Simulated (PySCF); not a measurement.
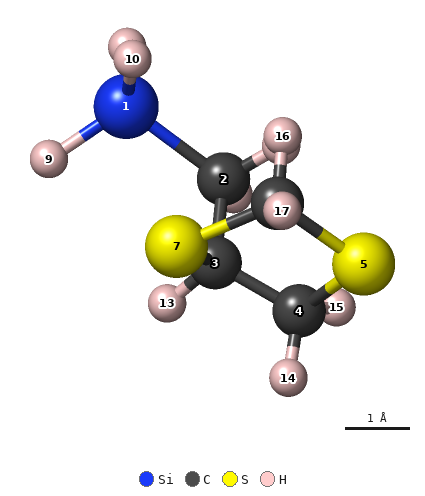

*The input geometry (ball-and-stick view, seen at a tilt; atoms are numbered from 1 in the order of the input).*

Bond lengths as drawn: C–C 1.52 Å, C–H 1.09 Å, C–S 1.80 to 1.83 Å, C–Si 1.91 Å and H–Si 1.46 Å.

# Run report: C4H10S2Si, NMR shielding calculation

The run: NMR shielding calculation of C4H10S2Si. Method and program: GIAO B3LYP/pcSseg-1 NMR shielding, non-relativistic, IEF-PCM water (PySCF 2.14.0).

The geometry comes from this level: GFN2-xTB, coordinate held. Figures and captions count atoms from 1; the log counts them from 0 in places.

## Input file
```
{"job": {"kind": "nmr", "xc": "B3LYP", "basis": "pcSseg-1", "solvent": "water", "every": 2, "pop": false}, "charge": 0, "multiplicity": 1}
Si    -1.899931     1.316297     0.575653
C     -1.006678     0.040263    -0.528804
C     -0.108672    -0.895679     0.260948
C      0.857333    -1.678864    -0.613026
S      2.282243    -0.620482    -1.069387
C      2.000346     0.671644     0.192534
S      0.922880     0.002354     1.474029
H     -3.062439     1.781168    -0.181835
H     -2.316720     0.661524     1.813097
H     -1.011522     2.442017     0.858537
H     -0.414720     0.554730    -1.288429
H     -1.734236    -0.568082    -1.070257
H     -0.713227    -1.583297     0.857636
H      1.258942    -2.543562    -0.082761
H      0.384437    -2.007908    -1.537739
H      1.539997     1.541822    -0.273522
H      2.955892     0.939352     0.636617
```

The first line tells a small driver script what to run in PySCF; the rest is the geometry in Å.

Run on 1 CPU thread, shared host.

Launched with:
```bash
OMP_NUM_THREADS=1 python <driver script> task.json out
```

## Output
```
coarse grid: 15416 points
cycle   1  E = -1244.2291683650  dE =  6.168e-01  |g| = 3.367e-01  |ddm| = 3.843e+00
cycle   2  E = -1244.2257220146  dE =  3.446e-03  |g| = 3.617e-01  |ddm| = 7.065e-01
cycle   3  E = -1244.2590442526  dE = -3.332e-02  |g| = 5.962e-02  |ddm| = 3.762e-01
cycle   4  E = -1244.2598710190  dE = -8.268e-04  |g| = 2.341e-02  |ddm| = 9.229e-02
cycle   5  E = -1244.2599870205  dE = -1.160e-04  |g| = 7.179e-03  |ddm| = 2.791e-02
cycle   6  E = -1244.2599991521  dE = -1.213e-05  |g| = 1.506e-03  |ddm| = 6.900e-03
cycle   7  E = -1244.2599996166  dE = -4.645e-07  |g| = 3.873e-04  |ddm| = 1.739e-03
final grid: 133976 points
cycle   8  E = -1244.3103483209  dE = -2.985e-05  |g| = 5.453e-03  |ddm| = 2.253e-02
cycle   9  E = -1244.3103406444  dE =  7.677e-06  |g| = 7.684e-03  |ddm| = 1.154e-02
cycle  10  E = -1244.3103557740  dE = -1.513e-05  |g| = 7.141e-04  |ddm| = 7.264e-03
cycle  11  E = -1244.3103558819  dE = -1.079e-07  |g| = 1.540e-04  |ddm| = 9.284e-04
cycle  12  E = -1244.3103558867  dE = -4.768e-09  |g| = 5.974e-05  |ddm| = 1.616e-04
cycle  13  E = -1244.3103558875  dE = -8.122e-10  |g| = 1.226e-05  |ddm| = 5.700e-05
```

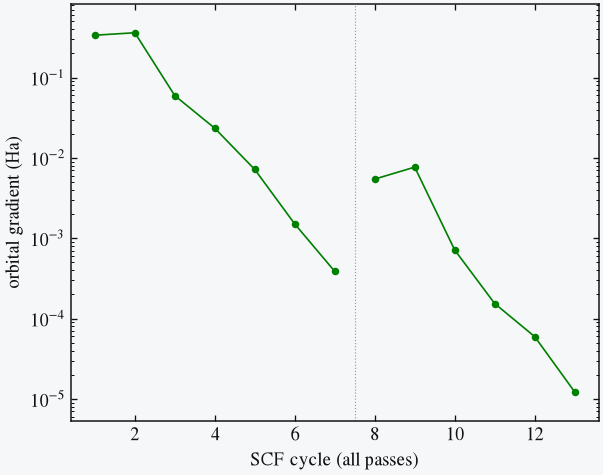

*Convergence of the self-consistent field: orbital gradient against the SCF cycle. The dotted line marks the change from a coarse to the final integration grid.*

The first 7 cycles use a coarse grid, the final grid takes over at cycle 8, and the field converges after 13 cycles in all.

```
converged SCF energy = -1244.3103558875

GIAO shielding tensors (ppm)
atom      isotropic    diamagn.    paramagn.     s11        s22        s33       span
  0 Si     413.959     878.703    -464.744    387.179    408.002    446.697     59.519
  1 C      166.135     251.078     -84.943    132.975    172.463    192.967     59.992
  2 C      120.140     249.049    -128.909     87.292    134.224    138.905     51.614
  3 C      129.175     247.969    -118.794     89.225    135.633    162.666     73.441
  4 S      455.702    1055.381    -599.679    166.870    454.337    745.898    579.028
  5 C      138.769     252.050    -113.281     89.051    153.158    174.099     85.048
  6 S      396.926    1057.705    -660.779    217.610    356.157    617.011    399.401
  7 H       28.247      28.591      -0.344     24.682     25.570     34.489      9.806
  8 H       28.289      29.391      -1.102     24.698     26.871     33.298      8.601
  9 H       28.048      29.157      -1.109     23.653     27.952     32.540      8.888
 10 H       30.324      31.601      -1.277     25.149     31.604     34.218      9.069
 11 H       30.503      30.813      -0.311     24.347     28.905     38.256     13.908
 12 H       27.829      31.574      -3.745     23.932     25.510     34.044     10.112
 13 H       28.235      29.514      -1.279     21.655     26.615     36.435     14.780
 14 H       28.586      29.718      -1.132     23.491     26.516     35.751     12.260
 15 H       27.649      31.178      -3.529     21.895     25.830     35.223     13.329
 16 H       27.780      29.071      -1.291     21.696     25.422     36.221     14.525
```

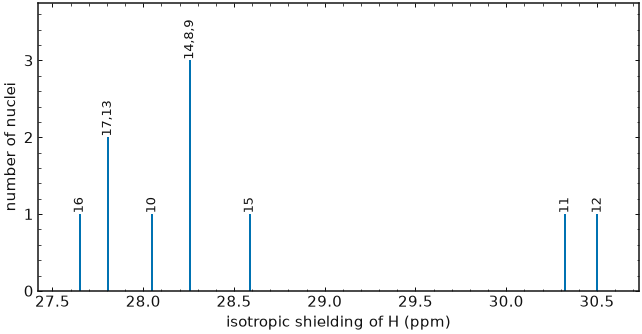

*Isotropic shieldings of the hydrogen nuclei in this fixed geometry, labelled by atom number; shielding grows to the right, so chemical shift grows to the left.*

The least shielded is H16 (27.6 ppm), the most shielded H12 (30.5 ppm).

## Results in brief

| quantity | value |
| --- | --- |
| outcome | converged |
| total energy | −1244.310356 hartree |
| HOMO | −6.33 eV |
| LUMO | −0.11 eV |
| dipole moment | 1.80 D |
| isotropic shielding, Si | 414.0 ppm |
| isotropic shielding, C | 120.1 to 166.1 ppm |
| isotropic shielding, S | 396.9 to 455.7 ppm |
| isotropic shielding, H | 27.6 to 30.5 ppm |
| wall time | 27 s |
| peak memory | 1 GiB |

Hardware used: one thread of Arm Neoverse V1. The machine was shared with other jobs.
